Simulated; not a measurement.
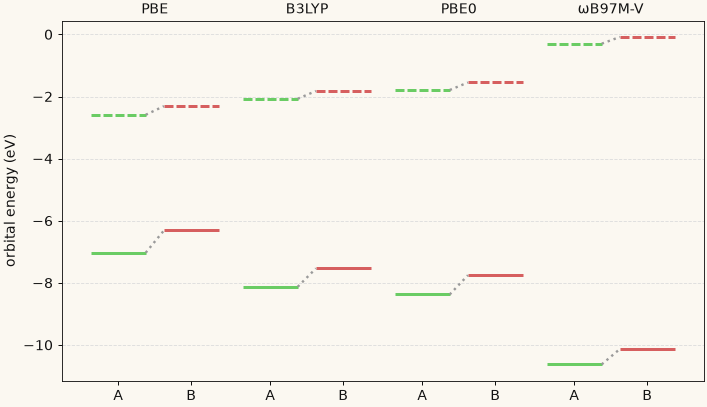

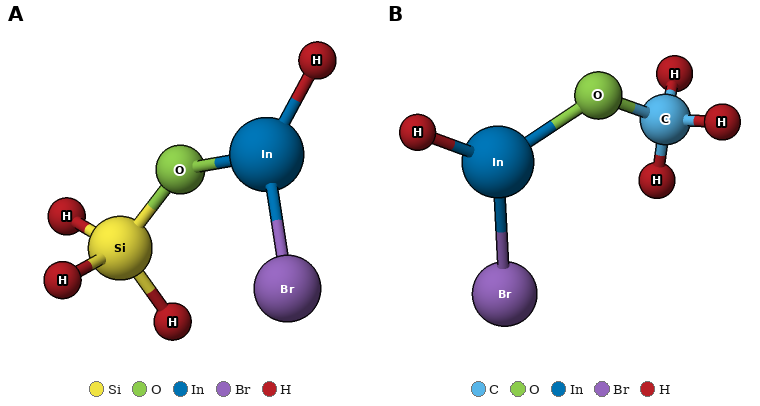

One change: A, InSiH₄OBr (SMILES [SiH3][O][InH][Br]), becomes B, CH₄BrInO (SMILES C[O][InH][Br]). SiH₃ on O is replaced by CH₃. HOMO (solid) and LUMO (dashed) computed in def2-TZVPP at PBE0-D4/def2-TZVP geometries, both minima by their frequencies, gas phase.

What does the change do to HOMO and LUMO?

PBE: the HOMO rises by 0.72 eV, the LUMO rises by 0.28 eV, and the separation goes from 4.44 to 4.00 eV. B3LYP: the HOMO rises by 0.59 eV, the LUMO rises by 0.25 eV, and the separation goes from 6.06 to 5.71 eV. PBE0: the HOMO rises by 0.62 eV, the LUMO rises by 0.24 eV, and the separation goes from 6.58 to 6.21 eV. ωB97M-V: the HOMO rises by 0.50 eV, the LUMO rises by 0.22 eV, and the separation goes from 10.33 to 10.05 eV.

Do the functionals agree on the effect?

They agree on the direction for both levels; the HOMO shift lies between 0.50 and 0.72 eV and the LUMO shift between 0.22 and 0.28 eV, while the separations themselves differ by up to 6.0 eV between functionals.

Caveats: core potentials past krypton; spin-orbit coupling is left out, and with In it can shift these values; one conformer of each flexible molecule.
